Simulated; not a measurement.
## Electronic structure of C2H8AlNSi in real space

Input

```
crystal:
  periodic: [false, false, false]
  atoms:
    - { symbol: C, position_ang: [-1.5971, -0.5639, 1.4945] }
    - { symbol: "N", position_ang: [-0.3956, -0.2335, 1.5031] }
    - { symbol: C, position_ang: [0.5442, -0.9075, 0.6583] }
    - { symbol: Si, position_ang: [0.5222, -0.3265, -1.114] }
    - { symbol: Al, position_ang: [0.8101, 1.9859, -1.249] }
    - { symbol: H, position_ang: [-2.0329, -1.2808, 0.8285] }
    - { symbol: H, position_ang: [-2.3047, 0.0232, 2.1296] }
    - { symbol: H, position_ang: [-0.904, -1.39575, 1.61992] }
    - { symbol: H, position_ang: [1.5999, -0.6502, 1.0803] }
    - { symbol: H, position_ang: [1.4656, -1.0278, -1.8945] }
    - { symbol: H, position_ang: [-0.8995, -0.6531, -1.6118] }
    - { symbol: H, position_ang: [2.0372, 2.5785, -2.0821] }
    - { symbol: H, position_ang: [-0.2035, 3.0139, -0.4502] }
basis:
  gaussian: { orbitals: def2-SVP }
hamiltonian:
  xc: pbe0
  dispersion: d4
relax:
  f_tol: 0.02
  max_steps: 50
output:
  orbitals: {}
```

Run with:

```sh
dft run input.yaml --threads 2 --pin off --max-ram 3072MiB --backend cpu --events-out ev --progress --plain --runs-dir out
```

The fields are those of the run's last geometry, not of the input's.

Theory: RKS PBE0-D4/def2-SVP.

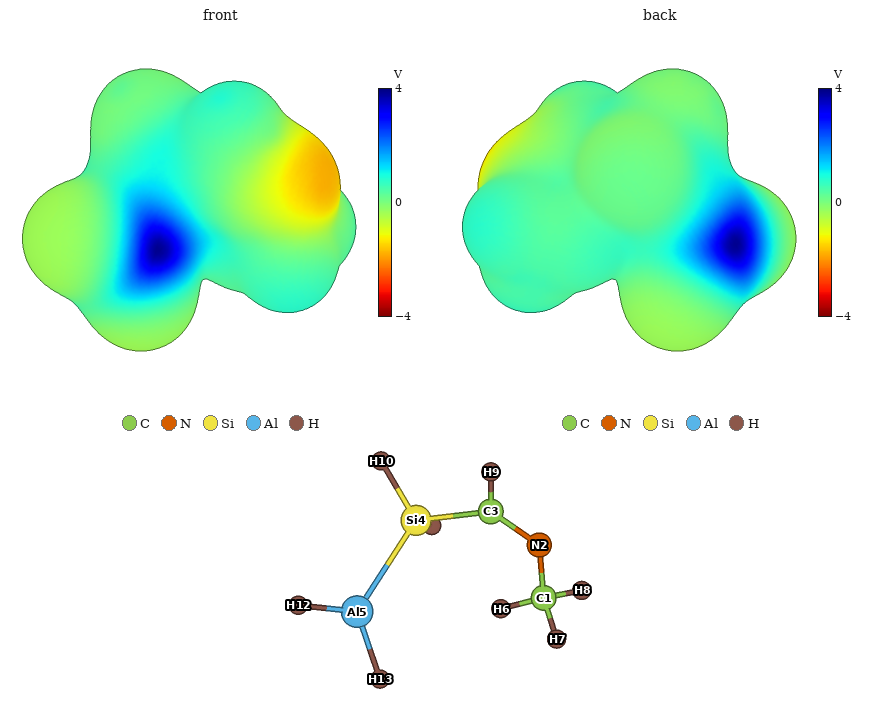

Figure 1. The electrostatic potential painted on the density surface at 0.002 e/bohr³, seen from the front and from behind; red is negative and blue positive. The bare structure is drawn below in the same view.

Describe the electrostatic potential map.

The most negative region (about −1.7 V) lies over N2, the most positive (about +3.7 V) over Al5. N2 is a likely acceptor of a hydrogen bond.

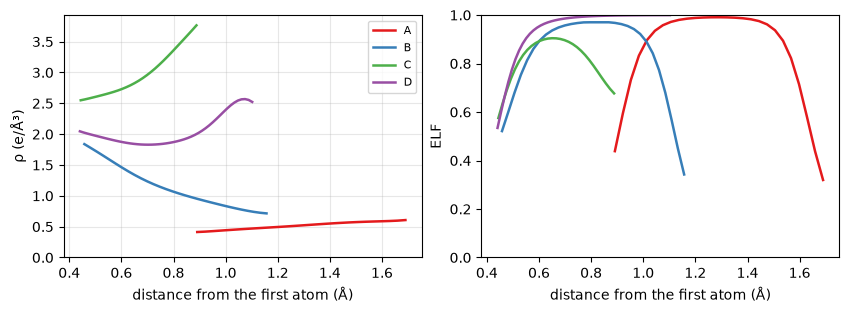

Figure 2. Electron density and ELF along straight lines between neighbouring atoms. The curves leave out the atomic cores.

Which curve belongs to which contact (Al–Si, C–H, C–N and C–Si)? The first atom named is at distance zero.

Curve A: Al–Si (2.46 Å): the density is about 0.5 e/Å³ at the midpoint; the ELF peaks at about 1 between the atoms, as expected for localised, covalent bonding. Curve B: C–Si (1.93 Å): ρ at the midpoint is about 0.87 e/Å³; the ELF peaks at about 1 between the atoms (a shared electron pair). Curve C: C–N (1.27 Å): ρ at the midpoint is about 2.8 e/Å³; the ELF peaks at about 0.90 between the atoms: a multiple bond. Curve D: C–H (1.10 Å): the density is about 1.9 e/Å³ at the midpoint; the ELF climbs to about 1 towards the hydrogen, as it does in any bond to H: a covalent bond by its length.

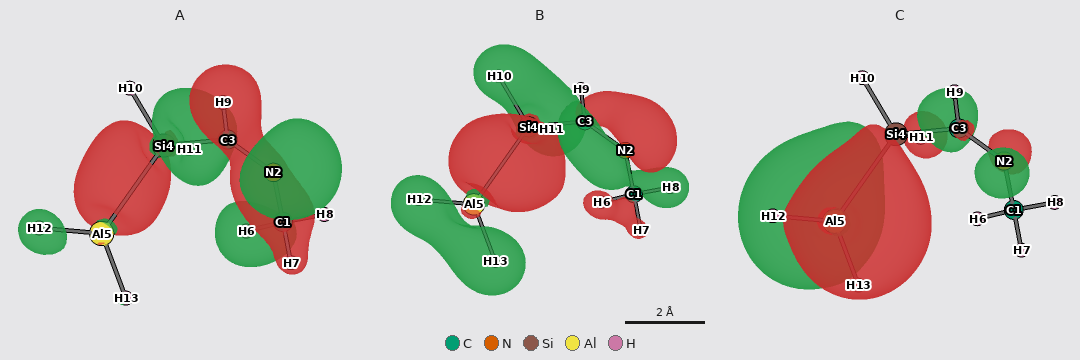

Figure 3. Three frontier orbitals at ±0.08 Å⁻³ᐟ² (green and red are the two phases), in no order.

Order the three orbitals by energy and name them.

B is the HOMO−1 (−7.65 eV). Its weight (Hirshfeld) is mainly on Si4 (about 30 %), Al5 (about 20 %), N2 (about 15 %), H13 (about 5 %), H11 (about 5 %) and C3 (about 5 %). A is the HOMO (−6.67 eV). Its weight (Hirshfeld) is mainly on N2 (about 45 %), Si4 (about 15 %), C3 (about 15 %), C1 (about 5 %) and Al5 (about 5 %). C is the LUMO (−2.21 eV). It lies mainly on Al5 (about 70 %) and Si4 (about 15 %).

What is the HOMO–LUMO gap?

4.46 eV between the orbital energies.

The PBE0-D4/def2-SVP relaxation behind this (13 atoms in its input) took 28 s on 2 threads of AMD EPYC 9R45 (Zen 5), with a peak memory of 0.3 GiB. The host was shared, so the time is rough. The program was a development build.
